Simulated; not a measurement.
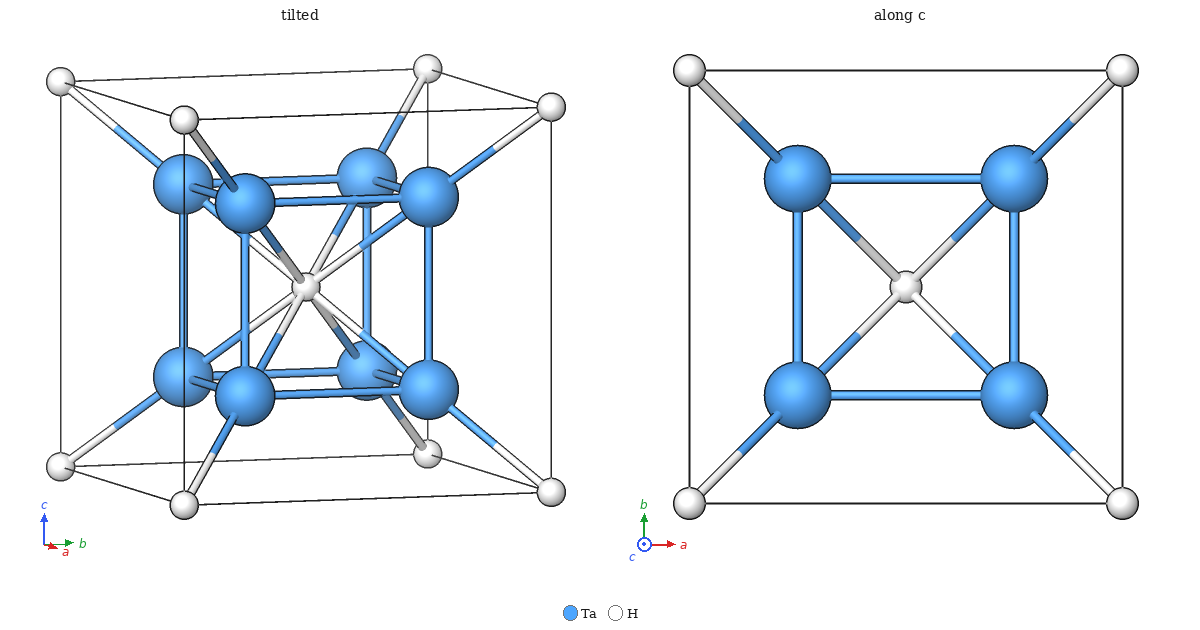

We look at a ball-and-stick model of the crystal slightly off an axis and along the c axis. Atoms at the boundary of the conventional unit cell (the box) are drawn once for each face, edge or corner they touch. Cell: a = 5.50 Å, b = 5.50 Å, c = 5.50 Å, α = 90.00°, β = 90.00°, γ = 90.00°.

Provenance: a random cell made by a generator, so it need not be a real form of the compound. Earlier steps of the study, as a rule a relaxation of our own, may have changed the cell and positions, so they can lie some per cent off the listed ones. It went into a calculation with the program.

> Describe the crystal.

Chemical formula Ta4H. Space group Im-3m (No. 229), lattice body-centred cubic. Cell content 8 Ta, 2 H; Z = 2. The neighbours of Ta are six Ta and two H (about 2.8 Å to Ta, 2.4 Å to H). Around each H lie eight Ta in a cubic arrangement at about 2.4 Å. The bonds build a three-dimensional framework.

All computed values are from DFT PBE, scalar-relativistic, plane waves, PAW. Settings: a basis cut at 420 eV, k-points about 0.16 Å⁻¹ apart, Gaussian smearing of 0.1 eV, no spin polarisation.

> Is it conducting or gapped at this level?

A metal: bands cross the Fermi level.

> What charge does Bader's analysis assign to each element?

Ta +0.11 e; H -0.46 e.

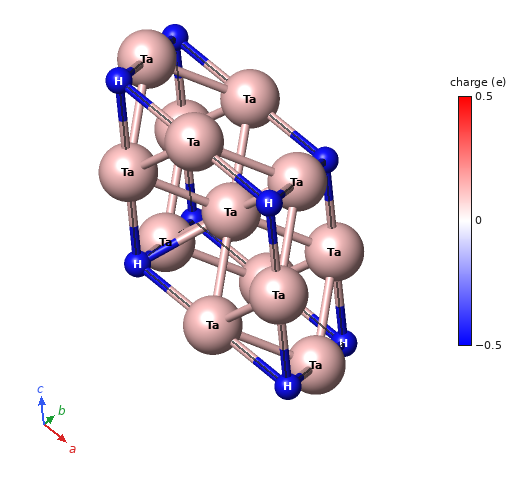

The atoms coloured by those charges. The run's cell of 5 atoms is drawn, so axes and origin can differ from the first picture.

> Does this geometry sit at a stationary point of the energy?

Yes. All forces vanish to within 0.01 eV/Å. The pressure is 0.0 GPa, close to zero.

Cost: the PBE single point behind this (5 atoms in its input) took 53 s of wall time on one thread of Arm Neoverse V1, with a peak memory of 0.43 GiB. Command: `dft run input.yaml --threads 1 --pin off --max-ram 2560MiB --backend cpu --events-out ev --progress --plain --runs-dir out`. The host was shared, and the program was a development build.
